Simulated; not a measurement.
Run report: GeH$_{2}$F$_{2}$, molecular dynamics (part 1 of 6)

- system: GeH$_{2}$F$_{2}$
- method: RKS PBE/def2-SVPD

It belongs to a series of runs on one base structure; here: dynamics from the start.

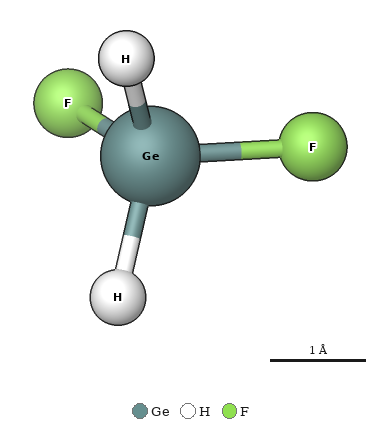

Figure 1. The starting structure (ball-and-stick view, seen at a tilt). Sticks mark near contacts. Bond lengths as drawn: F–Ge 1.77 Å and Ge–H 1.54 Å.

**Input**
```yaml
crystal:
  periodic: [false, false, false]
  atoms:
    - { symbol: Ge, position_ang: [0.078558, 0.0, 0.055695] }
    - { symbol: H, position_ang: [-0.07567, 0.0, 1.588063] }
    - { symbol: H, position_ang: [1.471989, 0.0, -0.600268] }
    - { symbol: F, position_ang: [-0.797938, 1.401181, -0.564245] }
    - { symbol: F, position_ang: [-0.797938, -1.401181, -0.564245] }
basis:
  gaussian: { orbitals: def2-SVPD }
hamiltonian:
  xc: pbe
md:
  timestep: 0.25
  n_steps: 250
  ensemble: nvt_nose_hoover
  temperature: 1000.0
  initial_velocities: maxwell_boltzmann
  seed: 386057
  nose_hoover: { tau: 20.0, chain_length: 3 }
```

Hardware: 2 threads of Intel Xeon (Sapphire Rapids), 32 GiB of memory available, shared host.

Launched with:
```bash
dft run input.yaml --threads 2 --pin off --max-ram 3072MiB --backend cpu --events-out ev --progress --plain --runs-dir out
```

**What the program printed**
```
Engine: dft, x86_64-unknown-linux-gnu
Functional definition: PBE
  parameter kappa = 0.804
  parameter beta = 0.06672455060314922
  exchange = pbe_x(kappa = kappa, mu = beta*pi^2/3)
  correlation = pbe_c(beta = beta)
907 factors; their error is unknown
mean field evaluation 1: about -61957.3561 eV, gradient 5.4e1 eV
mean field evaluation 2: about -61929.9839 eV, gradient 1.4e2 eV
mean field evaluation 4: about -61961.6409 eV, gradient 5.2e0 eV
mean field evaluation 8: about -61961.6693 eV, gradient 2.8e-2 eV
mean field evaluation 16: about -61961.6403 eV, gradient 2.1e-5 eV
mean field -61961.64026158 eV, -2277.0482805049 hartree, gradient 1.9e-5 eV, S^2 0.000000; 0 other end points of the search recorded, 0 dependent functions left out
the calculation of the forces begins
reference -61961.64030437 eV, -2277.0482820775 hartree; 26, 26 occupied and 74, 74 virtual orbitals, 907 factors
md step     0: t =     0.00 fs  T =  1000.0 K  F+E_penalty+E_count = -61961.64026158 eV  E_kin = 0.387780 eV  conserved = -61961.25248158 eV  (27 SCF iters)
these checks for a lower state are left out or cut short: starts, cluster_reference, orbital_swaps, neighbouring_geometries, increment
907 factors; their error is unknown
mean field -61961.63958069 eV, -2277.0482554824 hartree, gradient 8.4e-5 eV, S^2 0.000000; 0 other end points of the search recorded, 0 dependent functions left out
the calculation of the forces begins
reference -61961.63962350 eV, -2277.0482570559 hartree; 26, 26 occupied and 74, 74 virtual orbitals, 907 factors
md step     1: t =     0.25 fs  T =   998.2 K  F+E_penalty+E_count = -61961.63958069 eV  E_kin = 0.387101 eV  conserved = -61961.25247950 eV  (25 SCF iters)
[... from here on the SCF iterations and repeated set-up lines of each step are left out, up to the last step ...]
md step     2: t =     0.50 fs  T =   993.2 K  F+E_penalty+E_count = -61961.63761347 eV  E_kin = 0.385138 eV  conserved = -61961.25247556 eV  (25 SCF iters)
md step     3: t =     0.75 fs  T =   985.0 K  F+E_penalty+E_count = -61961.63441757 eV  E_kin = 0.381949 eV  conserved = -61961.25247037 eV  (25 SCF iters)
md step     4: t =     1.00 fs  T =   973.8 K  F+E_penalty+E_count = -61961.63007435 eV  E_kin = 0.377615 eV  conserved = -61961.25246356 eV  (25 SCF iters)
md step     5: t =     1.25 fs  T =   959.9 K  F+E_penalty+E_count = -61961.62468664 eV  E_kin = 0.372241 eV  conserved = -61961.25245595 eV  (25 SCF iters)
md step     6: t =     1.50 fs  T =   943.7 K  F+E_penalty+E_count = -61961.61837266 eV  E_kin = 0.365946 eV  conserved = -61961.25244807 eV  (26 SCF iters)
md step     7: t =     1.75 fs  T =   925.4 K  F+E_penalty+E_count = -61961.61126064 eV  E_kin = 0.358859 eV  conserved = -61961.25243942 eV  (26 SCF iters)
md step     8: t =     2.00 fs  T =   905.5 K  F+E_penalty+E_count = -61961.60348642 eV  E_kin = 0.351119 eV  conserved = -61961.25243059 eV  (26 SCF iters)
md step     9: t =     2.25 fs  T =   884.2 K  F+E_penalty+E_count = -61961.59518799 eV  E_kin = 0.342863 eV  conserved = -61961.25242191 eV  (26 SCF iters)
md step    10: t =     2.50 fs  T =   861.9 K  F+E_penalty+E_count = -61961.58650169 eV  E_kin = 0.334231 eV  conserved = -61961.25241355 eV  (26 SCF iters)
md step    11: t =     2.75 fs  T =   839.0 K  F+E_penalty+E_count = -61961.57755913 eV  E_kin = 0.325356 eV  conserved = -61961.25240574 eV  (26 SCF iters)
md step    12: t =     3.00 fs  T =   815.8 K  F+E_penalty+E_count = -61961.56848414 eV  E_kin = 0.316362 eV  conserved = -61961.25239857 eV  (26 SCF iters)
md step    13: t =     3.25 fs  T =   792.6 K  F+E_penalty+E_count = -61961.55939170 eV  E_kin = 0.307364 eV  conserved = -61961.25239337 eV  (26 SCF iters)
md step    14: t =     3.50 fs  T =   769.7 K  F+E_penalty+E_count = -61961.55038114 eV  E_kin = 0.298466 eV  conserved = -61961.25238777 eV  (26 SCF iters)
md step    15: t =     3.75 fs  T =   747.2 K  F+E_penalty+E_count = -61961.54154209 eV  E_kin = 0.289757 eV  conserved = -61961.25238313 eV  (26 SCF iters)
md step    16: t =     4.00 fs  T =   725.4 K  F+E_penalty+E_count = -61961.53294819 eV  E_kin = 0.281312 eV  conserved = -61961.25237945 eV  (26 SCF iters)
md step    17: t =     4.25 fs  T =   704.5 K  F+E_penalty+E_count = -61961.52465816 eV  E_kin = 0.273188 eV  conserved = -61961.25237709 eV  (26 SCF iters)
md step    18: t =     4.50 fs  T =   684.5 K  F+E_penalty+E_count = -61961.51671395 eV  E_kin = 0.265431 eV  conserved = -61961.25237538 eV  (25 SCF iters)
md step    19: t =     4.75 fs  T =   665.5 K  F+E_penalty+E_count = -61961.50914266 eV  E_kin = 0.258067 eV  conserved = -61961.25237463 eV  (25 SCF iters)
md step    20: t =     5.00 fs  T =   647.6 K  F+E_penalty+E_count = -61961.50195535 eV  E_kin = 0.251107 eV  conserved = -61961.25237484 eV  (25 SCF iters)
md step    21: t =     5.25 fs  T =   630.6 K  F+E_penalty+E_count = -61961.49514774 eV  E_kin = 0.244548 eV  conserved = -61961.25237595 eV  (27 SCF iters)
md step    22: t =     5.50 fs  T =   614.7 K  F+E_penalty+E_count = -61961.48870089 eV  E_kin = 0.238371 eV  conserved = -61961.25237793 eV  (25 SCF iters)
md step    23: t =     5.75 fs  T =   599.7 K  F+E_penalty+E_count = -61961.48258206 eV  E_kin = 0.232545 eV  conserved = -61961.25238069 eV  (25 SCF iters)
md step    24: t =     6.00 fs  T =   585.4 K  F+E_penalty+E_count = -61961.47674457 eV  E_kin = 0.227022 eV  conserved = -61961.25238291 eV  (25 SCF iters)
md step    25: t =     6.25 fs  T =   571.8 K  F+E_penalty+E_count = -61961.47113432 eV  E_kin = 0.221748 eV  conserved = -61961.25238698 eV  (25 SCF iters)
md step    26: t =     6.50 fs  T =   558.7 K  F+E_penalty+E_count = -61961.46568408 eV  E_kin = 0.216657 eV  conserved = -61961.25239152 eV  (25 SCF iters)
md step    27: t =     6.75 fs  T =   545.9 K  F+E_penalty+E_count = -61961.46032056 eV  E_kin = 0.211674 eV  conserved = -61961.25239651 eV  (25 SCF iters)
md step    28: t =     7.00 fs  T =   533.1 K  F+E_penalty+E_count = -61961.45496511 eV  E_kin = 0.206722 eV  conserved = -61961.25240148 eV  (25 SCF iters)
md step    29: t =     7.25 fs  T =   520.2 K  F+E_penalty+E_count = -61961.44953744 eV  E_kin = 0.201720 eV  conserved = -61961.25240645 eV  (25 SCF iters)
md step    30: t =     7.50 fs  T =   507.0 K  F+E_penalty+E_count = -61961.44395801 eV  E_kin = 0.196587 eV  conserved = -61961.25241117 eV  (25 SCF iters)
md step    31: t =     7.75 fs  T =   493.2 K  F+E_penalty+E_count = -61961.43815181 eV  E_kin = 0.191248 eV  conserved = -61961.25241539 eV  (26 SCF iters)
md step    32: t =     8.00 fs  T =   478.7 K  F+E_penalty+E_count = -61961.43205206 eV  E_kin = 0.185636 eV  conserved = -61961.25241885 eV  (26 SCF iters)
md step    33: t =     8.25 fs  T =   463.4 K  F+E_penalty+E_count = -61961.42560404 eV  E_kin = 0.179693 eV  conserved = -61961.25242117 eV  (26 SCF iters)
md step    34: t =     8.50 fs  T =   447.1 K  F+E_penalty+E_count = -61961.41876980 eV  E_kin = 0.173381 eV  conserved = -61961.25242262 eV  (27 SCF iters)
md step    35: t =     8.75 fs  T =   429.8 K  F+E_penalty+E_count = -61961.41153030 eV  E_kin = 0.166677 eV  conserved = -61961.25242239 eV  (27 SCF iters)
md step    36: t =     9.00 fs  T =   411.5 K  F+E_penalty+E_count = -61961.40389062 eV  E_kin = 0.159586 eV  conserved = -61961.25242052 eV  (27 SCF iters)
md step    37: t =     9.25 fs  T =   392.3 K  F+E_penalty+E_count = -61961.39588188 eV  E_kin = 0.152135 eV  conserved = -61961.25241687 eV  (27 SCF iters)
md step    38: t =     9.50 fs  T =   372.3 K  F+E_penalty+E_count = -61961.38756324 eV  E_kin = 0.144379 eV  conserved = -61961.25241140 eV  (27 SCF iters)
md step    39: t =     9.75 fs  T =   351.8 K  F+E_penalty+E_count = -61961.37902294 eV  E_kin = 0.136405 eV  conserved = -61961.25240449 eV  (27 SCF iters)
md step    40: t =    10.00 fs  T =   330.9 K  F+E_penalty+E_count = -61961.37037622 eV  E_kin = 0.128325 eV  conserved = -61961.25239572 eV  (27 SCF iters)
md step    41: t =    10.25 fs  T =   310.2 K  F+E_penalty+E_count = -61961.36176448 eV  E_kin = 0.120277 eV  conserved = -61961.25238552 eV  (27 SCF iters)
md step    42: t =    10.50 fs  T =   289.9 K  F+E_penalty+E_count = -61961.35335016 eV  E_kin = 0.112420 eV  conserved = -61961.25237440 eV  (26 SCF iters)
md step    43: t =    10.75 fs  T =   270.6 K  F+E_penalty+E_count = -61961.34531061 eV  E_kin = 0.104930 eV  conserved = -61961.25236278 eV  (26 SCF iters)
md step    44: t =    11.00 fs  T =   252.7 K  F+E_penalty+E_count = -61961.33783068 eV  E_kin = 0.097990 eV  conserved = -61961.25235126 eV  (28 SCF iters)
md step    45: t =    11.25 fs  T =   236.7 K  F+E_penalty+E_count = -61961.33109368 eV  E_kin = 0.091784 eV  conserved = -61961.25234048 eV  (28 SCF iters)
md step    46: t =    11.50 fs  T =   223.0 K  F+E_penalty+E_count = -61961.32527166 eV  E_kin = 0.086485 eV  conserved = -61961.25233088 eV  (28 SCF iters)
md step    47: t =    11.75 fs  T =   212.1 K  F+E_penalty+E_count = -61961.32051627 eV  E_kin = 0.082248 eV  conserved = -61961.25232337 eV  (29 SCF iters)
md step    48: t =    12.00 fs  T =   204.2 K  F+E_penalty+E_count = -61961.31694876 eV  E_kin = 0.079197 eV  conserved = -61961.25231827 eV  (29 SCF iters)
md step    49: t =    12.25 fs  T =   199.7 K  F+E_penalty+E_count = -61961.31465281 eV  E_kin = 0.077423 eV  conserved = -61961.25231595 eV  (29 SCF iters)
md step    50: t =    12.50 fs  T =   198.5 K  F+E_penalty+E_count = -61961.31366870 eV  E_kin = 0.076974 eV  conserved = -61961.25231659 eV  (29 SCF iters)
md step    51: t =    12.75 fs  T =   200.8 K  F+E_penalty+E_count = -61961.31399012 eV  E_kin = 0.077853 eV  conserved = -61961.25232020 eV  (29 SCF iters)
md step    52: t =    13.00 fs  T =   206.3 K  F+E_penalty+E_count = -61961.31556388 eV  E_kin = 0.080016 eV  conserved = -61961.25232663 eV  (29 SCF iters)
md step    53: t =    13.25 fs  T =   215.0 K  F+E_penalty+E_count = -61961.31829230 eV  E_kin = 0.083378 eV  conserved = -61961.25233541 eV  (29 SCF iters)
md step    54: t =    13.50 fs  T =   226.5 K  F+E_penalty+E_count = -61961.32203886 eV  E_kin = 0.087814 eV  conserved = -61961.25234609 eV  (29 SCF iters)
md step    55: t =    13.75 fs  T =   240.3 K  F+E_penalty+E_count = -61961.32663550 eV  E_kin = 0.093166 eV  conserved = -61961.25235804 eV  (29 SCF iters)
md step    56: t =    14.00 fs  T =   256.0 K  F+E_penalty+E_count = -61961.33189201 eV  E_kin = 0.099255 eV  conserved = -61961.25237060 eV  (29 SCF iters)
md step    57: t =    14.25 fs  T =   273.1 K  F+E_penalty+E_count = -61961.33760613 eV  E_kin = 0.105889 eV  conserved = -61961.25238310 eV  (29 SCF iters)
md step    58: t =    14.50 fs  T =   291.1 K  F+E_penalty+E_count = -61961.34357390 eV  E_kin = 0.112873 eV  conserved = -61961.25239488 eV  (29 SCF iters)
md step    59: t =    14.75 fs  T =   309.5 K  F+E_penalty+E_count = -61961.34959960 eV  E_kin = 0.120017 eV  conserved = -61961.25240545 eV  (29 SCF iters)
md step    60: t =    15.00 fs  T =   327.9 K  F+E_penalty+E_count = -61961.35550412 eV  E_kin = 0.127147 eV  conserved = -61961.25241426 eV  (29 SCF iters)
md step    61: t =    15.25 fs  T =   345.8 K  F+E_penalty+E_count = -61961.36113252 eV  E_kin = 0.134112 eV  conserved = -61961.25242117 eV  (27 SCF iters)
md step    62: t =    15.50 fs  T =   363.1 K  F+E_penalty+E_count = -61961.36635870 eV  E_kin = 0.140786 eV  conserved = -61961.25242593 eV  (29 SCF iters)
md step    63: t =    15.75 fs  T =   379.3 K  F+E_penalty+E_count = -61961.37108892 eV  E_kin = 0.147077 eV  conserved = -61961.25242846 eV  (29 SCF iters)
md step    64: t =    16.00 fs  T =   394.4 K  F+E_penalty+E_count = -61961.37526313 eV  E_kin = 0.152922 eV  conserved = -61961.25242883 eV  (29 SCF iters)
md step    65: t =    16.25 fs  T =   408.2 K  F+E_penalty+E_count = -61961.37885451 eV  E_kin = 0.158292 eV  conserved = -61961.25242721 eV  (29 SCF iters)
md step    66: t =    16.50 fs  T =   420.8 K  F+E_penalty+E_count = -61961.38186748 eV  E_kin = 0.163188 eV  conserved = -61961.25242377 eV  (29 SCF iters)
md step    67: t =    16.75 fs  T =   432.3 K  F+E_penalty+E_count = -61961.38433499 eV  E_kin = 0.167640 eV  conserved = -61961.25241906 eV  (29 SCF iters)
md step    68: t =    17.00 fs  T =   442.8 K  F+E_penalty+E_count = -61961.38631371 eV  E_kin = 0.171702 eV  conserved = -61961.25241302 eV  (29 SCF iters)
md step    69: t =    17.25 fs  T =   452.4 K  F+E_penalty+E_count = -61961.38788060 eV  E_kin = 0.175447 eV  conserved = -61961.25240613 eV  (29 SCF iters)
md step    70: t =    17.50 fs  T =   461.5 K  F+E_penalty+E_count = -61961.38912753 eV  E_kin = 0.178966 eV  conserved = -61961.25239870 eV  (29 SCF iters)
md step    71: t =    17.75 fs  T =   470.3 K  F+E_penalty+E_count = -61961.39015663 eV  E_kin = 0.182358 eV  conserved = -61961.25239103 eV  (29 SCF iters)
md step    72: t =    18.00 fs  T =   479.0 K  F+E_penalty+E_count = -61961.39107568 eV  E_kin = 0.185733 eV  conserved = -61961.25238342 eV  (29 SCF iters)
md step    73: t =    18.25 fs  T =   487.9 K  F+E_penalty+E_count = -61961.39199369 eV  E_kin = 0.189199 eV  conserved = -61961.25237605 eV  (29 SCF iters)
md step    74: t =    18.50 fs  T =   497.4 K  F+E_penalty+E_count = -61961.39301716 eV  E_kin = 0.192868 eV  conserved = -61961.25236922 eV  (29 SCF iters)
md step    75: t =    18.75 fs  T =   507.6 K  F+E_penalty+E_count = -61961.39424759 eV  E_kin = 0.196842 eV  conserved = -61961.25236434 eV  (29 SCF iters)
md step    76: t =    19.00 fs  T =   518.9 K  F+E_penalty+E_count = -61961.39577367 eV  E_kin = 0.201220 eV  conserved = -61961.25235901 eV  (29 SCF iters)
md step    77: t =    19.25 fs  T =   531.5 K  F+E_penalty+E_count = -61961.39767632 eV  E_kin = 0.206089 eV  conserved = -61961.25235462 eV  (29 SCF iters)
md step    78: t =    19.50 fs  T =   545.5 K  F+E_penalty+E_count = -61961.40002143 eV  E_kin = 0.211522 eV  conserved = -61961.25235126 eV  (29 SCF iters)
md step    79: t =    19.75 fs  T =   561.1 K  F+E_penalty+E_count = -61961.40285956 eV  E_kin = 0.217580 eV  conserved = -61961.25234898 eV  (29 SCF iters)
md step    80: t =    20.00 fs  T =   578.4 K  F+E_penalty+E_count = -61961.40622470 eV  E_kin = 0.224308 eV  conserved = -61961.25234782 eV  (27 SCF iters)
md step    81: t =    20.25 fs  T =   597.6 K  F+E_penalty+E_count = -61961.41013335 eV  E_kin = 0.231734 eV  conserved = -61961.25234779 eV  (29 SCF iters)
md step    82: t =    20.50 fs  T =   618.6 K  F+E_penalty+E_count = -61961.41458391 eV  E_kin = 0.239866 eV  conserved = -61961.25234890 eV  (29 SCF iters)
md step    83: t =    20.75 fs  T =   641.3 K  F+E_penalty+E_count = -61961.41955635 eV  E_kin = 0.248698 eV  conserved = -61961.25235112 eV  (29 SCF iters)
md step    84: t =    21.00 fs  T =   665.8 K  F+E_penalty+E_count = -61961.42501219 eV  E_kin = 0.258201 eV  conserved = -61961.25235447 eV  (29 SCF iters)
md step    85: t =    21.25 fs  T =   692.0 K  F+E_penalty+E_count = -61961.43089449 eV  E_kin = 0.268329 eV  conserved = -61961.25235883 eV  (29 SCF iters)
md step    86: t =    21.50 fs  T =   719.5 K  F+E_penalty+E_count = -61961.43712852 eV  E_kin = 0.279015 eV  conserved = -61961.25236417 eV  (29 SCF iters)
md step    87: t =    21.75 fs  T =   748.3 K  F+E_penalty+E_count = -61961.44362200 eV  E_kin = 0.290176 eV  conserved = -61961.25237003 eV  (29 SCF iters)
md step    88: t =    22.00 fs  T =   778.0 K  F+E_penalty+E_count = -61961.45026640 eV  E_kin = 0.301710 eV  conserved = -61961.25237586 eV  (28 SCF iters)
md step    89: t =    22.25 fs  T =   808.4 K  F+E_penalty+E_count = -61961.45694104 eV  E_kin = 0.313495 eV  conserved = -61961.25238359 eV  (28 SCF iters)
md step    90: t =    22.50 fs  T =   839.1 K  F+E_penalty+E_count = -61961.46350926 eV  E_kin = 0.325397 eV  conserved = -61961.25239183 eV  (28 SCF iters)
md step    91: t =    22.75 fs  T =   869.7 K  F+E_penalty+E_count = -61961.46982521 eV  E_kin = 0.337267 eV  conserved = -61961.25240038 eV  (28 SCF iters)
md step    92: t =    23.00 fs  T =   899.9 K  F+E_penalty+E_count = -61961.47573572 eV  E_kin = 0.348946 eV  conserved = -61961.25240904 eV  (28 SCF iters)
md step    93: t =    23.25 fs  T =   929.1 K  F+E_penalty+E_count = -61961.48108390 eV  E_kin = 0.360268 eV  conserved = -61961.25241752 eV  (28 SCF iters)
md step    94: t =    23.50 fs  T =   956.9 K  F+E_penalty+E_count = -61961.48571357 eV  E_kin = 0.371064 eV  conserved = -61961.25242557 eV  (28 SCF iters)
md step    95: t =    23.75 fs  T =   982.9 K  F+E_penalty+E_count = -61961.48947413 eV  E_kin = 0.381167 eV  conserved = -61961.25243274 eV  (28 SCF iters)
md step    96: t =    24.00 fs  T =  1006.8 K  F+E_penalty+E_count = -61961.49222652 eV  E_kin = 0.390419 eV  conserved = -61961.25243870 eV  (28 SCF iters)
md step    97: t =    24.25 fs  T =  1028.1 K  F+E_penalty+E_count = -61961.49384930 eV  E_kin = 0.398677 eV  conserved = -61961.25244316 eV  (28 SCF iters)
md step    98: t =    24.50 fs  T =  1046.5 K  F+E_penalty+E_count = -61961.49424484 eV  E_kin = 0.405819 eV  conserved = -61961.25244553 eV  (28 SCF iters)
md step    99: t =    24.75 fs  T =  1061.8 K  F+E_penalty+E_count = -61961.49334633 eV  E_kin = 0.411753 eV  conserved = -61961.25244554 eV  (28 SCF iters)
md step   100: t =    25.00 fs  T =  1073.9 K  F+E_penalty+E_count = -61961.49112322 eV  E_kin = 0.416422 eV  conserved = -61961.25244257 eV  (27 SCF iters)
md step   101: t =    25.25 fs  T =  1082.6 K  F+E_penalty+E_count = -61961.48758769 eV  E_kin = 0.419810 eV  conserved = -61961.25243706 eV  (28 SCF iters)
md step   102: t =    25.50 fs  T =  1088.1 K  F+E_penalty+E_count = -61961.48279661 eV  E_kin = 0.421950 eV  conserved = -61961.25242870 eV  (28 SCF iters)
md step   103: t =    25.75 fs  T =  1090.6 K  F+E_penalty+E_count = -61961.47685406 eV  E_kin = 0.422920 eV  conserved = -61961.25241742 eV  (28 SCF iters)
md step   104: t =    26.00 fs  T =  1090.4 K  F+E_penalty+E_count = -61961.46991064 eV  E_kin = 0.422849 eV  conserved = -61961.25240367 eV  (28 SCF iters)
md step   105: t =    26.25 fs  T =  1088.0 K  F+E_penalty+E_count = -61961.46215861 eV  E_kin = 0.421910 eV  conserved = -61961.25238774 eV  (28 SCF iters)
md step   106: t =    26.50 fs  T =  1083.9 K  F+E_penalty+E_count = -61961.45382520 eV  E_kin = 0.420315 eV  conserved = -61961.25237051 eV  (28 SCF iters)
md step   107: t =    26.75 fs  T =  1078.7 K  F+E_penalty+E_count = -61961.44516115 eV  E_kin = 0.418303 eV  conserved = -61961.25235280 eV  (28 SCF iters)
md step   108: t =    27.00 fs  T =  1073.1 K  F+E_penalty+E_count = -61961.43642744 eV  E_kin = 0.416127 eV  conserved = -61961.25233570 eV  (28 SCF iters)
md step   109: t =    27.25 fs  T =  1067.7 K  F+E_penalty+E_count = -61961.42787911 eV  E_kin = 0.414040 eV  conserved = -61961.25232025 eV  (28 SCF iters)
md step   110: t =    27.50 fs  T =  1063.2 K  F+E_penalty+E_count = -61961.41974833 eV  E_kin = 0.412274 eV  conserved = -61961.25230733 eV  (28 SCF iters)
md step   111: t =    27.75 fs  T =  1059.9 K  F+E_penalty+E_count = -61961.41222853 eV  E_kin = 0.411027 eV  conserved = -61961.25229822 eV  (28 SCF iters)
md step   112: t =    28.00 fs  T =  1058.4 K  F+E_penalty+E_count = -61961.40545884 eV  E_kin = 0.410444 eV  conserved = -61961.25229365 eV  (28 SCF iters)
md step   113: t =    28.25 fs  T =  1058.9 K  F+E_penalty+E_count = -61961.39951285 eV  E_kin = 0.410607 eV  conserved = -61961.25229376 eV  (28 SCF iters)
md step   114: t =    28.50 fs  T =  1061.2 K  F+E_penalty+E_count = -61961.39439237 eV  E_kin = 0.411528 eV  conserved = -61961.25229854 eV  (28 SCF iters)
md step   115: t =    28.75 fs  T =  1065.4 K  F+E_penalty+E_count = -61961.39002508 eV  E_kin = 0.413142 eV  conserved = -61961.25230687 eV  (28 SCF iters)
md step   116: t =    29.00 fs  T =  1071.0 K  F+E_penalty+E_count = -61961.38627155 eV  E_kin = 0.415317 eV  conserved = -61961.25231920 eV  (28 SCF iters)
md step   117: t =    29.25 fs  T =  1077.6 K  F+E_penalty+E_count = -61961.38293137 eV  E_kin = 0.417855 eV  conserved = -61961.25233422 eV  (28 SCF iters)
md step   118: t =    29.50 fs  T =  1084.4 K  F+E_penalty+E_count = -61961.37975936 eV  E_kin = 0.420513 eV  conserved = -61961.25235114 eV  (28 SCF iters)
md step   119: t =    29.75 fs  T =  1090.9 K  F+E_penalty+E_count = -61961.37648078 eV  E_kin = 0.423013 eV  conserved = -61961.25236806 eV  (28 SCF iters)
md step   120: t =    30.00 fs  T =  1096.2 K  F+E_penalty+E_count = -61961.37281200 eV  E_kin = 0.425066 eV  conserved = -61961.25238416 eV  (27 SCF iters)
md step   121: t =    30.25 fs  T =  1099.6 K  F+E_penalty+E_count = -61961.36847760 eV  E_kin = 0.426387 eV  conserved = -61961.25239835 eV  (28 SCF iters)
md step   122: t =    30.50 fs  T =  1100.4 K  F+E_penalty+E_count = -61961.36322761 eV  E_kin = 0.426712 eV  conserved = -61961.25240977 eV  (28 SCF iters)
```

Time and hardware: the PBE/def2-SVPD dynamics run behind this (5 atoms in its input) took 3.3 min on 2 threads of Intel Xeon Platinum 8488C (Sapphire Rapids). The machine was shared, and the program was a development build.
